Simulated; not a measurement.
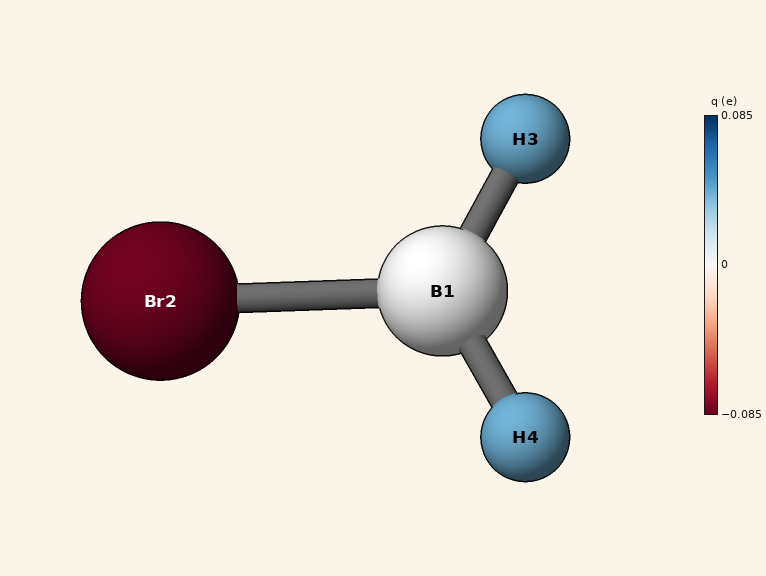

Atoms are coloured by their Mulliken charges. The geometry was computed by an optimisation with PBE0-D4/def2-TZVP. Level of theory: RKS PBE0-D4/def2-TZVP.

Give the Mulliken charges atom by atom.

```json
{"atom": "B1", "value (e)": "0.00"}
{"atom": "Br2", "value (e)": "−0.08"}
{"atom": "H3", "value (e)": "0.04"}
{"atom": "H4", "value (e)": "0.04"}
```

Mulliken values depend strongly on the basis set and can even reverse the polarity of a bond.

The PBE0-D4/def2-TZVP vibrational analysis behind this (4 atoms in its input) took 10 s (wall time) on 4 threads (processor not recorded). The program was a development build.
